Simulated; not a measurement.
Run report: CH3Cl2Si, saddle-point search (part 1 of 2)

System: CH3Cl2Si, multiplicity 2, SMILES [CH2][SiH](Cl)Cl.
Method: HF/6-31G, UHF.

The run did not end well. The atoms were displaced at random from an optimised geometry.

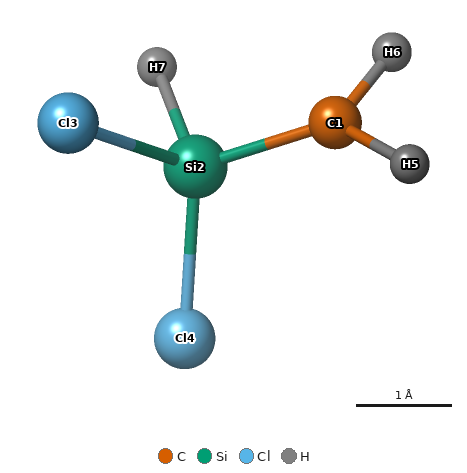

Figure 1. The structure as given in the input (ball-and-stick view, seen at a tilt; atoms are numbered from 1 in the order of the input). Bond lengths as drawn: Cl–Si 1.86 to 2.04 Å, C–H 1.11 to 1.32 Å, C–Si 1.70 Å and H–Si 1.63 Å.

**Outcome**

```tsv
quantity	value
outcome	not converged
hardware	1 thread of AMD EPYC (Zen 3), 128 GiB of memory available, shared host
wall time	6.2 min
peak memory	0.15 GiB
```

**Diagnosis**

The run did not converge: “the saddle search did not converge after 50 steps: max|allowed force component| = 9.03e-1 eV/Å (threshold 5.0e-2). At the last step the curvature along the mode is +1.531 eV/Å² (extrapolated from the last rotation, not read by a force call), not resolved as negative, so the search is still climbing. That curvature's residual is 3.12e0 eV/Å² …” Its last values aren't those of a finished run.

**The input**
```yaml
crystal:
  periodic: [false, false, false]
  atoms:
    - symbol: C
      position_ang: [-0.610091, 0.742648, 0.068488]
    - symbol: Si
      position_ang: [0.402710, -0.623079, 0.031111]
    - symbol: Cl
      position_ang: [1.563449, -0.234055, -1.599837]
    - symbol: Cl
      position_ang: [-0.493844, -2.232397, -0.209510]
    - symbol: H
      position_ang: [-1.617936, 1.216291, -0.633373]
    - symbol: H
      position_ang: [-0.593132, 1.318574, 1.020850]
    - symbol: H
      position_ang: [1.483253, -0.558399, 1.254625]
basis:
  gaussian:
    orbitals: 6-31G
magnetization:
  spin_polarized: true
  initial_magnetization: 1
hamiltonian:
  xc: hf
saddle:
  max_steps: 50
  seed: 79
```

Run as:
```bash
dft run in.yaml --threads 1 --pin off --max-ram 2610MiB --events-out events.jsonl --progress --plain --runs-dir runs
```

**Log**
```
Functional definition: HF
  name "HF"
  exchange = exact_x
  correlation = 0
687 factors; integrals over basis functions are off by at most 2.4e-4 eV
mean field evaluation 1: about -33940.3036 eV, gradient 1.3e1 eV
mean field evaluation 2: about -33940.3090 eV, gradient 1.3e1 eV
mean field evaluation 4: about -33941.7241 eV, gradient 1.3e0 eV
mean field evaluation 8: about -33941.7634 eV, gradient 2.0e-3 eV
mean field -33941.76351149 eV, -1247.3368024937 hartree, gradient 3.1e-5 eV, S^2 0.770561; 0 other end points of the search recorded, 0 dependent functions left out
the calculation of the forces begins
reference -33941.76351149 eV, -1247.3368024937 hartree; 29, 28 occupied and 25, 26 virtual orbitals, 687 factors
saddle search: the rotation starts from a random direction (saddle.seed = 79)
these checks for a lower state are left out or cut short: stability, starts, cluster_reference, orbital_swaps, neighbouring_geometries, increment
687 factors; integrals over basis functions are off by at most 2.4e-4 eV
mean field evaluation 16: about -33941.7350 eV, gradient 3.8e-5 eV
mean field -33941.73504206 eV, -1247.3357562613 hartree, gradient 2.2e-6 eV, S^2 0.770917; 0 other end points of the search recorded, 0 dependent functions left out
[... from here on the field's lines of each further geometry are left out, up to the last ...]
saddle step  47: F+E_penalty+E_count = -33943.51836072 eV  max|allowed force component| = 8.879e-1 eV/Å  curvature = +1.5359 eV/Å²  mode residual = 3.30e0 eV/Å²  Δτ_max = 0.1355 Å  (1 rotations, 4 force calls, 102 SCF iters)  cluster: 3 rotations left out, max|force component along them| = 6.378e-7 eV/Å
saddle step  48: F+E_penalty+E_count = -33943.55735643 eV  max|allowed force component| = 8.793e-1 eV/Å  curvature = +1.5391 eV/Å²  mode residual = 3.05e0 eV/Å²  Δτ_max = 0.1406 Å  (1 rotations, 4 force calls, 99 SCF iters)  cluster: 3 rotations left out, max|force component along them| = 6.043e-7 eV/Å
saddle step  49: F+E_penalty+E_count = -33943.61744976 eV  max|allowed force component| = 9.008e-1 eV/Å  curvature = +1.5508 eV/Å²  mode residual = 3.53e0 eV/Å²  Δτ_max = 0.1457 Å  (1 rotations, 4 force calls, 99 SCF iters)  cluster: 3 rotations left out, max|force component along them| = 6.591e-7 eV/Å
the calculation of the forces begins
reference -33943.69195617 eV, -1247.4076715285 hartree; 29, 28 occupied and 25, 26 virtual orbitals, 687 factors
these checks for a lower state are left out or cut short: stability, starts, cluster_reference, orbital_swaps, neighbouring_geometries, increment
687 factors; integrals over basis functions are off by at most 2.0e-4 eV
mean field -33943.69747805 eV, -1247.4078744537 hartree, gradient 1.7e-6 eV, S^2 0.762857; 0 other end points of the search recorded, 0 dependent functions left out
the calculation of the forces begins
reference -33943.69747805 eV, -1247.4078744537 hartree; 29, 28 occupied and 25, 26 virtual orbitals, 687 factors
saddle step  50: F+E_penalty+E_count = -33943.68679474 eV  max|allowed force component| = 9.029e-1 eV/Å  curvature = +1.5311 eV/Å²  mode residual = 3.12e0 eV/Å²  Δτ_max = 0.1438 Å  (1 rotations, 4 force calls, 98 SCF iters)  cluster: 3 rotations left out, max|force component along them| = 6.275e-7 eV/Å
```

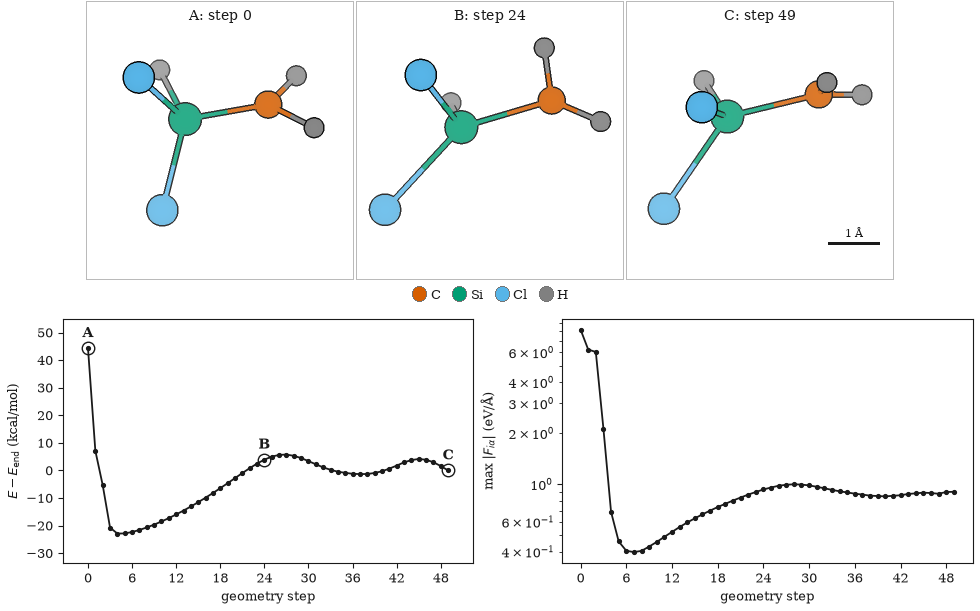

Figure 2. Frames of the saddle-point search (ball-and-stick view, seen at a tilt) above the curves, on which the letters mark them (steps are counted from 0).

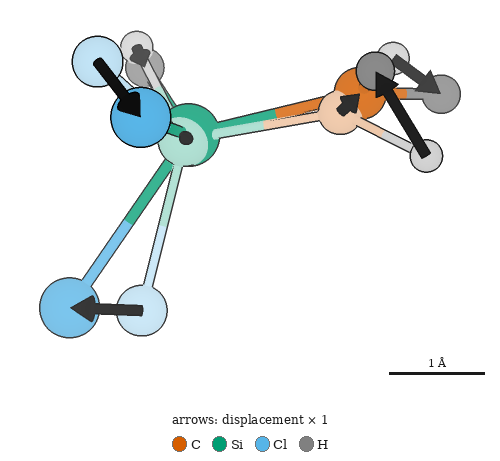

Figure 3. Start (faint) and end (solid) with the displacements as black arrows, at true length (ball-and-stick view, seen at a tilt). The two geometries are laid on each other by the best rigid fit. The relaxation stopped without meeting its thresholds, so the last structure isn't shown to be converged. The energy falls by 44.4 kcal/mol in 49 geometry steps. Largest force component: 8.2 eV/Å at the start, 0.9 eV/Å at the end. The largest move after the best rigid fit is that of H5, 1.05 Å. By element the largest moves are H 1.05 Å, Cl 0.86 Å, C 0.30 Å, Si 0.13 Å. Among the contacts that change: Si2–Cl4 1.858 → 2.220 Å, C1–H5 1.316 → 1.083 Å, Si2–Cl3 2.039 → 2.238 Å, C1–Si2 1.701 → 1.895 Å. Among the angles that change: Cl3–Si2–H7 102.4° → 133.9°, Si2–C1–H5 137.2° → 112.1°, C1–Si2–Cl4 114.3° → 138.4°. (Atoms are counted from 1 in the order of the input.)

```
Error: the saddle search did not converge after 50 steps: max|allowed force component| = 9.03e-1 eV/Å (threshold 5.0e-2). At the last step the curvature along the mode is +1.531 eV/Å² (extrapolated from the last rotation, not read by a force call), not resolved as negative, so the search is still climbing. That curvature's residual is 3.12e0 eV/Å². Where the curvature misses the negative of `saddle.curvature_tol` by less than that, a larger `saddle.rotation.max_rotations` or a tighter `saddle.rotation.residual_tol` may find a negative one. To go on, start nearer the saddle, give a better `saddle.mode_guess`, or set a larger `saddle.max_steps` (a set value also replaces the default of 250 for a search that goes on from a second negative curvature), or search again from the last step's geometry and mode. From 47 of its steps before the last this search moved with no negative curvature along its mode to follow. A search started from a geometry of this one does not count those moves and, where it converges, warns only of its own. With `saddle.order_check` unset, a search from the last step can check the order less strictly than this one. `saddle.order_check: true` asks for the full check and warns where it cannot tell. Where this run's directory can be resumed (`checkpoint.write`), a resume goes on for up to `saddle.max_steps` more
F+E_penalty+E_count at the last step = -33943.68679474 eV
to start another search from the last step: its geometry and its mode (saddle.mode_guess, Cartesian), with saddle.order_check: true (the message says why):
  atoms:
    - { symbol: C, position_ang: [-0.69021040, 0.97960952, -0.09079430] }
    - { symbol: Si, position_ang: [0.17567639, -0.67737861, 0.22057946] }
    - { symbol: Cl, position_ang: [2.14339365, 0.22307398, -0.35180800] }
    - { symbol: Cl, position_ang: [0.60476954, -2.55686232, -0.87927745] }
    - { symbol: H, position_ang: [0.00977023, 1.76051268, -0.36162547] }
    - { symbol: H, position_ang: [-1.75240591, 1.20578077, -0.07983556] }
    - { symbol: H, position_ang: [-0.35658451, -1.30515302, 1.47511533] }
  mode_guess:
    - [-0.06566564, -0.12710508, -0.10349343]
    - [0.12546798, 0.04466563, -0.05225919]
    - [0.20411143, -0.10952655, 0.27050601]
    - [-0.47518198, 0.06307508, -0.14403779]
    - [-0.18541144, 0.05000980, 0.29420595]
    - [-0.08768343, -0.12577007, -0.36960570]
    - [0.48436308, 0.20465118, 0.10468416]
  order_check: true
```

**Trajectory as extended XYZ (Å, eV, eV/Å), 50 frames, from step=1 to step=50**
```
7
Properties=species:S:1:pos:R:3:forces:R:3 step=1 energy=-33941.76351
C    -0.6101    0.7426    0.0685   -7.0237   6.7274   0.3490
Si    0.4027   -0.6231    0.0311    6.9585   4.0570   3.5310
Cl    1.5634   -0.2341   -1.5998    2.1980   0.3014  -2.7295
Cl   -0.4938   -2.2324   -0.2095   -4.2928  -8.1832  -0.7945
H    -1.6179    1.2163   -0.6334    3.9137  -2.2252   2.1085
H    -0.5931    1.3186    1.0209   -0.0212  -0.2789  -1.0487
H     1.4833   -0.5584    1.2546   -1.7324  -0.3985  -1.4159
7
Properties=species:S:1:pos:R:3:forces:R:3 step=2 energy=-33943.37721
C    -0.6475    0.7963    0.1160   -3.9393   3.5393   0.1989
Si    0.4027   -0.5820    0.0154    5.3529   3.2935   2.9536
Cl    1.5698   -0.2171   -1.6504    1.5550   0.2309  -2.0205
Cl   -0.5086   -2.2404   -0.2018   -3.3193  -6.2436  -0.6075
H    -1.4807    1.0722   -0.6134    1.6783  -0.5358   1.2970
H    -0.6155    1.3800    1.0411   -0.1902  -0.0389  -0.6928
H     1.4144   -0.5795    1.2254   -1.1375  -0.2454  -1.1287
7
Properties=species:S:1:pos:R:3:forces:R:3 step=3 energy=-33943.91591
C    -0.7158    0.8214    0.1476    4.4755  -0.9738   5.5326
Si    0.4532   -0.5632    0.0021    1.1138   1.8303   0.7400
Cl    1.6353   -0.2389   -1.7412    0.5420   0.0873  -0.6058
Cl   -0.4513   -2.3720   -0.1790   -1.3577  -2.5230  -0.3039
H    -1.3707    1.1116   -0.4511   -5.7301   1.8606  -6.0387
H    -0.7252    1.5100    0.9712    0.6070  -0.2826   0.5575
H     1.3090   -0.6393    1.1828    0.3495   0.0012   0.1184
7
Properties=species:S:1:pos:R:3:forces:R:3 step=4 energy=-33944.58492
C    -0.7482    0.8610    0.1562    1.2989  -0.0056   2.1272
Si    0.4272   -0.5489    0.0225    0.7206   0.9022   0.2970
Cl    1.6297   -0.2300   -1.7284    0.3848   0.0789  -0.4095
Cl   -0.4353   -2.4332   -0.1921   -0.8144  -1.3579  -0.1379
H    -1.4400    1.1134   -0.5636   -1.3369   0.5784  -1.2267
H    -0.6059    1.4890    1.0436   -0.4217  -0.1957  -0.7216
H     1.3068   -0.6218    1.1942    0.1687  -0.0002   0.0715
7
Properties=species:S:1:pos:R:3:forces:R:3 step=5 energy=-33944.67866
C    -0.7414    0.8614    0.1848   -0.2160   0.3258   0.2452
Si    0.4285   -0.5666    0.0260    0.4810   0.6873   0.2726
Cl    1.6382   -0.2420   -1.7328    0.2280   0.0727  -0.2436
Cl   -0.4103   -2.4962   -0.2107   -0.5623  -0.6658  -0.0525
H    -1.4619    1.1651   -0.5442   -0.1154  -0.1860  -0.2651
H    -0.6337    1.5451    1.0130    0.0604  -0.1848   0.0171
H     1.3148   -0.6372    1.1963    0.1243  -0.0492   0.0262
7
Properties=species:S:1:pos:R:3:forces:R:3 step=6 energy=-33944.67686
C    -0.7591    0.8776    0.1897    0.0023  -0.0310   0.0901
Si    0.4126   -0.5631    0.0361    0.3364   0.3897   0.1199
Cl    1.6203   -0.2310   -1.7306    0.1942   0.0838  -0.1629
Cl   -0.3800   -2.5348   -0.2204   -0.4601  -0.2870   0.0048
H    -1.4692    1.1696   -0.5620   -0.0021  -0.0860   0.0512
H    -0.5875    1.5577    1.0113   -0.1748  -0.0673  -0.1177
H     1.2974   -0.6465    1.2082    0.1040  -0.0022   0.0146
7
Properties=species:S:1:pos:R:3:forces:R:3 step=7 energy=-33944.65431
C    -0.7636    0.8773    0.1953   -0.0677   0.0211  -0.0084
Si    0.4046   -0.5727    0.0401    0.2389   0.2920   0.0669
Cl    1.6089   -0.2249   -1.7312    0.1702   0.0761  -0.0985
Cl   -0.3497   -2.5742   -0.2309   -0.4052  -0.0316   0.0407
H    -1.4733    1.1948   -0.5467    0.0028  -0.2387  -0.0386
H    -0.5727    1.5852    0.9859   -0.0515  -0.1195   0.0464
H     1.2801   -0.6558    1.2199    0.1124   0.0006  -0.0085
7
Properties=species:S:1:pos:R:3:forces:R:3 step=8 energy=-33944.62196
C    -0.7729    0.8839    0.1980    0.1083  -0.1188   0.0530
Si    0.3898   -0.5769    0.0450    0.1899   0.1892   0.0161
Cl    1.5903   -0.2117   -1.7287    0.1766   0.0749  -0.0652
Cl   -0.3179   -2.6047   -0.2396   -0.3979   0.1259   0.0636
H    -1.4773    1.2012   -0.5471   -0.0499  -0.1703  -0.0128
H    -0.5310    1.5987    0.9713   -0.1624  -0.1155  -0.0363
H     1.2534   -0.6610    1.2334    0.1354   0.0147  -0.0184
7
Properties=species:S:1:pos:R:3:forces:R:3 step=9 energy=-33944.58257
C    -0.7770    0.8843    0.2017    0.0441  -0.0720  -0.0268
Si    0.3778   -0.5860    0.0487    0.1690   0.1467  -0.0054
Cl    1.5749   -0.2005   -1.7251    0.1861   0.0682  -0.0428
Cl   -0.2861   -2.6350   -0.2487   -0.4046   0.2458   0.0805
H    -1.4838    1.2176   -0.5364   -0.0229  -0.2639  -0.0067
H    -0.5003    1.6169    0.9459   -0.1280  -0.1406   0.0329
H     1.2289   -0.6677    1.2463    0.1564   0.0158  -0.0316
7
Properties=species:S:1:pos:R:3:forces:R:3 step=10 energy=-33944.53817
C    -0.7830    0.8885    0.2038    0.1331  -0.1704  -0.0111
Si    0.3634   -0.5928    0.0527    0.1485   0.1157  -0.0259
Cl    1.5570   -0.1858   -1.7202    0.2085   0.0633  -0.0307
Cl   -0.2537   -2.6601   -0.2570   -0.4290   0.3197   0.0892
H    -1.4915    1.2253   -0.5294   -0.0621  -0.2402  -0.0100
H    -0.4574    1.6278    0.9219   -0.1846  -0.1122   0.0282
H     1.1997   -0.6734    1.2606    0.1857   0.0240  -0.0396
7
Properties=species:S:1:pos:R:3:forces:R:3 step=11 energy=-33944.48898
C    -0.7861    0.8892    0.2065    0.0726  -0.1089  -0.0661
Si    0.3499   -0.6014    0.0563    0.1609   0.0882  -0.0310
Cl    1.5411   -0.1716   -1.7143    0.2303   0.0554  -0.0218
Cl   -0.2216   -2.6844   -0.2658   -0.4570   0.3819   0.0954
H    -1.5017    1.2369   -0.5172   -0.0281  -0.3089   0.0250
H    -0.4182    1.6408    0.8920   -0.1891  -0.1332   0.0518
H     1.1711   -0.6799    1.2748    0.2104   0.0255  -0.0532
7
Properties=species:S:1:pos:R:3:forces:R:3 step=12 energy=-33944.43560
C    -0.7904    0.8927    0.2077    0.1727  -0.1672  -0.0032
Si    0.3359   -0.6089    0.0603    0.1481   0.0821  -0.0445
Cl    1.5248   -0.1560   -1.7070    0.2584   0.0486  -0.0170
Cl   -0.1896   -2.7056   -0.2746   -0.4896   0.4242   0.0989
H    -1.5133    1.2438   -0.5041   -0.0883  -0.2897  -0.0153
H    -0.3734    1.6499    0.8604   -0.2411  -0.1295   0.0397
H     1.1404   -0.6864    1.2897    0.2397   0.0315  -0.0587
7
Properties=species:S:1:pos:R:3:forces:R:3 step=13 energy=-33944.37806
C    -0.7922    0.8949    0.2105    0.1130  -0.1362  -0.0705
Si    0.3222   -0.6174    0.0642    0.1655   0.0733  -0.0410
Cl    1.5104   -0.1410   -1.6987    0.2831   0.0404  -0.0132
Cl   -0.1579   -2.7263   -0.2843   -0.5234   0.4665   0.1026
H    -1.5274    1.2528   -0.4879   -0.0518  -0.3439   0.0273
H    -0.3309    1.6601    0.8241   -0.2508  -0.1307   0.0649
H     1.1102   -0.6935    1.3044    0.2643   0.0307  -0.0701
7
Properties=species:S:1:pos:R:3:forces:R:3 step=14 energy=-33944.31725
C    -0.7944    0.8990    0.2113    0.1718  -0.2117  -0.0467
Si    0.3089   -0.6246    0.0687    0.1560   0.0753  -0.0502
Cl    1.4959   -0.1244   -1.6894    0.3149   0.0319  -0.0100
Cl   -0.1265   -2.7434   -0.2936   -0.5596   0.4869   0.1015
H    -1.5432    1.2590   -0.4689   -0.0962  -0.3335  -0.0027
H    -0.2847    1.6658    0.7837   -0.2802  -0.0880   0.0843
H     1.0784   -0.7019    1.3205    0.2931   0.0391  -0.0762
7
Properties=species:S:1:pos:R:3:forces:R:3 step=15 energy=-33944.25289
C    -0.7942    0.9013    0.2131    0.1058  -0.1510  -0.0988
Si    0.2958   -0.6324    0.0731    0.1812   0.0604  -0.0451
Cl    1.4833   -0.1082   -1.6790    0.3437   0.0211  -0.0069
Cl   -0.0956   -2.7597   -0.3038   -0.5950   0.5097   0.1009
H    -1.5612    1.2665   -0.4468   -0.0488  -0.3861   0.0439
H    -0.2401    1.6725    0.7391   -0.3047  -0.0948   0.0948
H     1.0464   -0.7105    1.3367    0.3179   0.0408  -0.0888
7
Properties=species:S:1:pos:R:3:forces:R:3 step=16 energy=-33944.18540
C    -0.7948    0.9059    0.2132    0.1977  -0.2039  -0.0451
Si    0.2833   -0.6395    0.0782    0.1711   0.0687  -0.0534
Cl    1.4716   -0.0915   -1.6676    0.3760   0.0100  -0.0030
Cl   -0.0652   -2.7735   -0.3143   -0.6297   0.5207   0.0991
H    -1.5799    1.2722   -0.4205   -0.1120  -0.3682  -0.0032
H    -0.1944    1.6762    0.6900   -0.3479  -0.0757   0.0997
H     1.0137   -0.7203    1.3534    0.3448   0.0483  -0.0941
7
Properties=species:S:1:pos:R:3:forces:R:3 step=17 energy=-33944.11449
C    -0.7927    0.9098    0.2147    0.1241  -0.1640  -0.1103
Si    0.2710   -0.6470    0.0830    0.1952   0.0666  -0.0461
Cl    1.4619   -0.0760   -1.6553    0.4045  -0.0033   0.0002
Cl   -0.0349   -2.7872   -0.3257   -0.6647   0.5386   0.0995
H    -1.6004    1.2797   -0.3914   -0.0596  -0.4157   0.0423
H    -0.1517    1.6807    0.6370   -0.3669  -0.0700   0.1195
H     0.9812   -0.7303    1.3700    0.3673   0.0478  -0.1052
7
Properties=species:S:1:pos:R:3:forces:R:3 step=18 energy=-33944.04117
C    -0.7910    0.9154    0.2137    0.1716  -0.2293  -0.0940
Si    0.2598   -0.6532    0.0886    0.1867   0.0739  -0.0532
Cl    1.4536   -0.0604   -1.6423    0.4379  -0.0169   0.0058
Cl   -0.0049   -2.7976   -0.3369   -0.6992   0.5393   0.0961
H    -1.6212    1.2866   -0.3570   -0.1051  -0.4082   0.0114
H    -0.1098    1.6811    0.5788   -0.3840  -0.0176   0.1451
H     0.9478   -0.7423    1.3875    0.3921   0.0588  -0.1111
```
